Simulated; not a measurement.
# CHCuO2: what the fields show

```csv
atom,x (Å),y (Å),z (Å)
C,-0.2740,0.3201,-0.5245
Cu,1.5780,0.2498,-1.9911
O,0.8771,0.2317,-0.0204
O,-0.4973,0.3739,-1.7632
H,-1.1468,0.3525,0.1664
```

Geometry: B3LYP-D3(BJ)/def2-SVP.

Computed with isolated molecule in a Gaussian basis; Kohn-Sham density functional theory, functional PBE0.

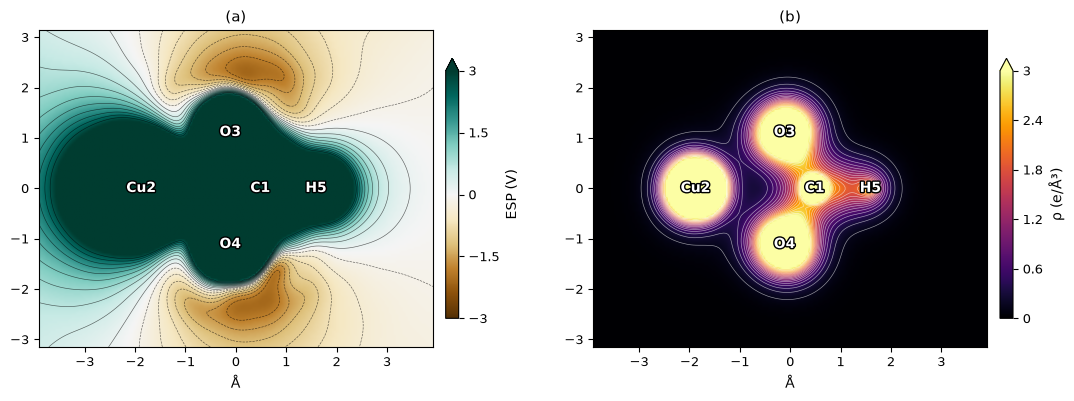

Figure 1. (a) molecular electrostatic potential; (b) total electron density on the molecular plane.

Q: What do the fields say about this system?

A:
- Atoms in the plane: C, Cu, O and H.
- C–O (1.26 Å): ρ at the midpoint is about 3 e/Å³.
- Cu–O (2.09 Å): ρ is about 0.45 e/Å³ halfway.
- C–Cu (2.36 Å): the density is about 0.31 e/Å³ at the midpoint.
- C–H (1.11 Å): the density is about 2 e/Å³ at the midpoint.
- In this plane, outside the dense part of the molecule, the potential is most negative (−2.1 V) near O3 and O4.

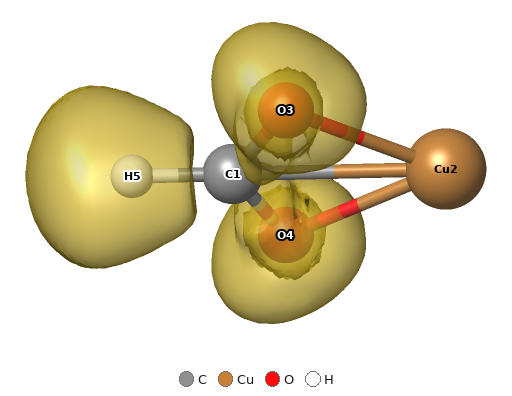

Figure 2. Isosurface of the ELF at 0.75 (yellow), seen at an oblique angle. Only the valence region is drawn (cores and ρ < 0.01 e/Å³ removed).

Q: Where are the electrons localised?

A: The ELF exceeds this value in one region around a hydrogen nucleus and two regions on O in which the atom's valence shell and bonds are merged. Along the contacts the grid gives the following. C–O (1.26 Å): the ELF peaks at about 0.85 between the atoms, as expected for a short, strongly polar bond. Cu–O (2.09 Å): the ELF peaks at about 0.90 in the valence shell of O, 0.7 Å from its nucleus, and is about 0.15 at the midpoint.

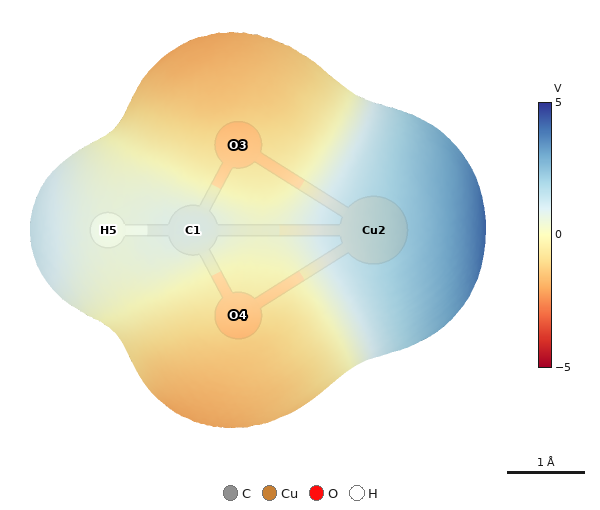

Figure 3. The molecular electrostatic potential painted on the density surface at 0.004 e/bohr³, seen across its widest extent; the colour scale runs from red (negative) to blue (positive).

Q: Where is the surface potential most negative and most positive?

A: The most negative region (about −2.0 V, or −46 kcal/mol for a unit charge) lies over O3 and O4, the most positive (about +4.1 V, or +95 kcal/mol for a unit charge) over Cu2.

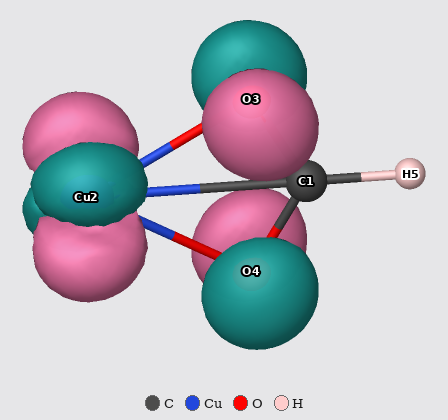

Figure 4. The HOMO−1 at ±0.15 Å⁻³ᐟ² (teal and pink are the two phases), seen at an oblique angle.

Q: Describe this orbital and give its energy.

A: It lies mainly on Cu2 (about 65 %), O3 (about 15 %) and O4 (about 15 %). Its energy is −7.73 eV.

The run behind this (5 atoms in its input) took 9 s (wall time) on one thread of Arm Neoverse V2. The command was `dft run input.yaml --threads 1 --pin off --max-ram 2610MiB --events-out events.jsonl --progress --plain --runs-dir runs`. The host was shared with other jobs. The program was a development build.
